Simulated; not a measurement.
# C$_{2}$H$_{11}$N$_{3}$Si (SMILES CC[Si](N)(N)N): what the fields show

```xyz
17

C     1.2254   -1.7808    0.0460
C     0.6591   -0.6947   -0.8643
Si   -0.4166    0.5608    0.0208
N     0.6080    1.3166    1.1812
N    -1.1779    1.4666   -1.2304
N    -1.7280    0.0009    0.9735
H     0.4227   -2.3434    0.5306
H     1.8408   -2.4972   -0.5051
H     1.8413   -1.3533    0.8408
H     0.0594   -1.1449   -1.6631
H     1.4769   -0.1654   -1.3708
H     1.5577    1.5525    0.9441
H     0.2240    1.9819    1.8329
H    -0.6862    1.6499   -2.0896
H    -1.7970    2.2276   -1.0010
H    -2.5655   -0.3385    0.5318
H    -1.5629   -0.4390    1.8629
```

Geometry: PBE0-D4/def2-TZVP.

Level of theory: RKS PBE0-D4/def2-TZVPP.

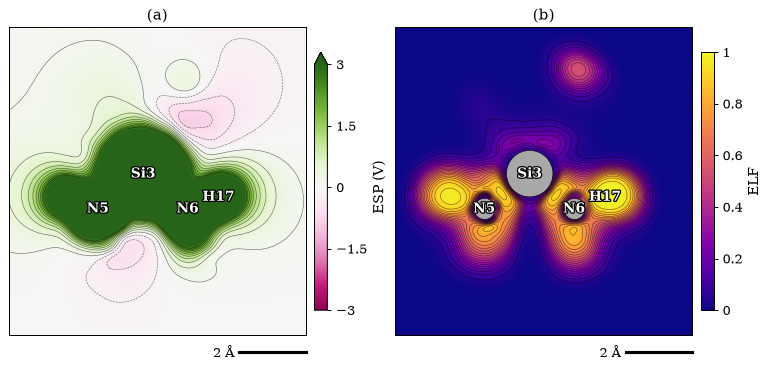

Figure 1. (a) electrostatic potential; (b) ELF on the plane of atoms N5, Si3 and N6. Grey discs cover the atomic cores in the ELF map.

> What do the fields say about this system?

The section cuts through Si, N and H sites.
Si–N (1.71 Å): the ELF peaks at about 0.90 between the atoms; a polar covalent bond.
N–H (1.01 Å): the ELF climbs to about 1 towards the hydrogen, as it does in any bond to H; a covalent bond by its length.
In this plane, outside the dense part of the molecule, the potential is most negative (−0.9 V) near H9, which lies off the plane.

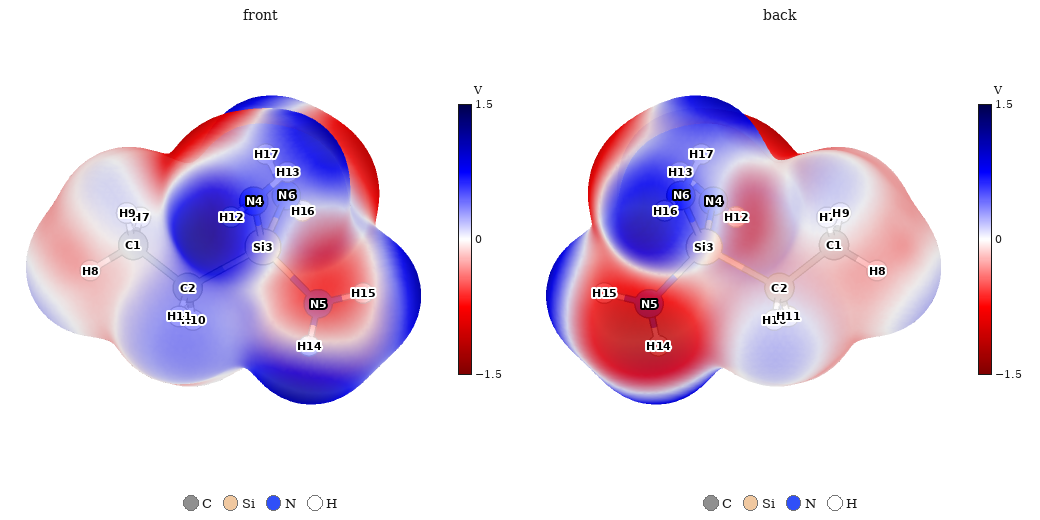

Figure 2. The molecular electrostatic potential painted on the density surface at 0.001 e/bohr³, seen from the front and from behind; the colour scale runs from red (negative) to blue (positive).

> Which sites attract a positive test charge, and which a negative one?

A positive charge is drawn to the negative regions and a negative charge to the positive ones. The most negative region (about −1.1 V) lies over N4 and N5, the most positive (about +1.1 V) over H12 and H14.

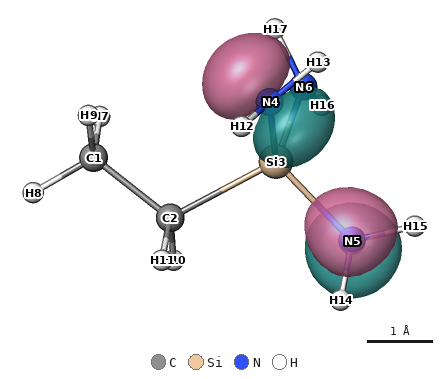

Figure 3. The HOMO at ±0.2 Å⁻³ᐟ² (teal and pink are the two phases), seen across its widest extent.

> What is the character of this orbital?

Its weight (Hirshfeld) is mainly on N4 (about 40 %) and N5 (about 40 %); largely a combination of lone pairs on N4 and N5. Its energy is −6.72 eV.

Run time: a run of the PBE0-D4/def2-TZVPP single point behind this (17 atoms in its input) took 3.1 s on 8 threads of Arm Neoverse V1. Launch command: `dft run in.yaml --threads 8 --pin off --events-out ev --progress --plain --max-ram 18278MiB`. The host was shared with other jobs. The program was a development build.
